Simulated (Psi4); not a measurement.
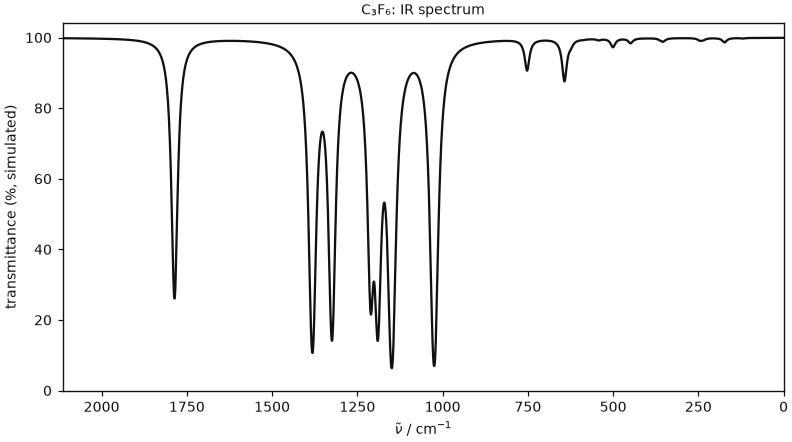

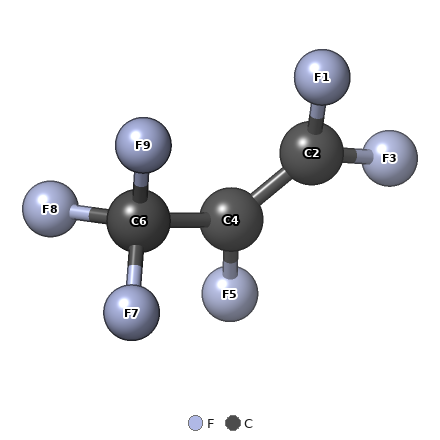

Infrared spectrum of C₃F₆, SMILES FC(F)=C(F)C(F)(F)F. Unscaled harmonic wavenumbers and double-harmonic intensities, PBE/def2-SVP (dispersion D3(BJ)) with Psi4 1.11, at a geometry relaxed at this level, isolated molecule. Lorentzian lines of 16 cm⁻¹ full width. Close modes add up in the curve.

Which is the highest mode?

1786.2 cm⁻¹ (144.6 km/mol).

List the modes.

```csv
cm⁻¹,km/mol
45.1,0.0
118.0,0.2
173.2,1.4
235.9,0.5
245.8,0.7
353.0,1.0
360.9,0.3
448.7,1.5
500.4,2.7
541.9,0.4
587.5,0.1
624.2,1.2
642.7,13.7
752.3,10.0
1024.8,285.3
1149.1,287.3
1190.1,181.4
1210.7,134.4
1324.5,204.7
1381.8,236.6
1786.2,144.6
```

Caveats: double-zeta basis.

Timing: the Psi4 run behind this (9 atoms in its input) took 11 min of wall time on one thread of AMD EPYC 7R43 (Zen 3). Launch command: `psi4 input.inp input.out -n 1`. The host was shared, so the time is rough.
